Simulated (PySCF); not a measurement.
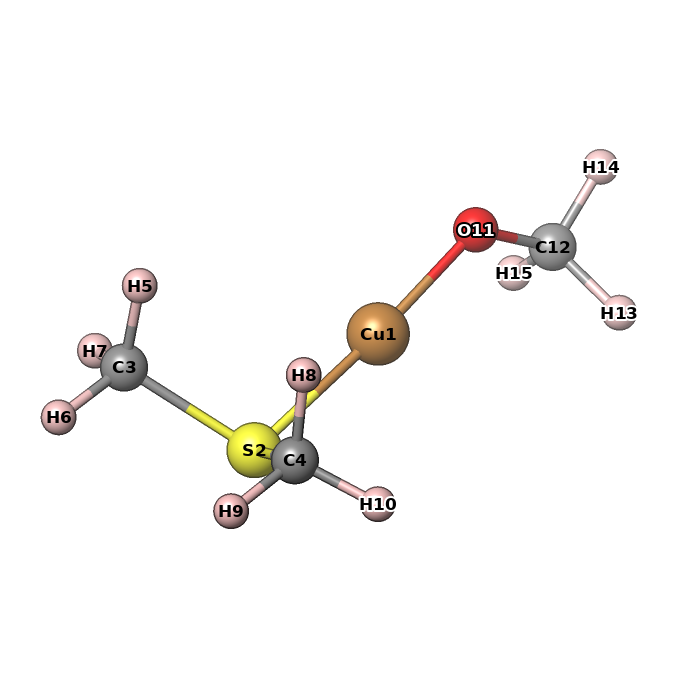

S2 lies behind C4. The molecule seen a little off the C4–S2 bond, C4 in front. Depth is shown by fading: the farther an atom, the more it takes the colour of the background. Charge 0, singlet. Computed geometry: PBE0-D3(BJ)/def2-SVP optimisation. No frequency run is at hand to confirm it as a minimum.

**What is the torsion angle H8–C4–S2–Cu1? The sign is positive where the front bond must turn clockwise to cover the back bond.**

52°, synclinal (gauche).

A run of the PBE0-D3(BJ)/def2-SVP geometry optimisation behind this (15 atoms in its input) needed 2.1 min of wall time on one thread of Arm Neoverse V1, with a peak memory of 0.6 GiB. The host was shared with other jobs.
